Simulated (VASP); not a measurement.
# bilayer of silicene: electron bands

Bilayer of silicene; a = 3.854 Å in the plane. The bands below were taken from an r²SCAN calculation by VASP (a plane-wave cutoff of 350 eV and 9 × 9 × 1 k-points). Dots are the computed points. Zero is the Fermi level.

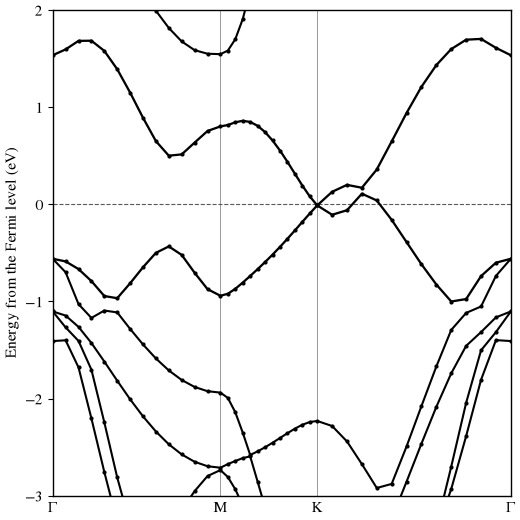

There is no gap: two bands pass through the Fermi level on the path. The lowest of them runs from −1.00 eV between Γ and K (about 31 % of the way from Γ) to 0.11 eV between K and Γ (about 23 % of the way from K). Another, higher up, runs from −0.01 eV at K to 1.70 eV between Γ and K (about 15 % of the way from Γ).

Measured cost: 56 s on 4 MPI ranks of AMD EPYC 9R45 (Zen 5), shared host (VASP, SCF and bands, r2SCAN+rVV10, Si, 4 atoms, k-mesh 9×9×1, cutoff 350 eV).
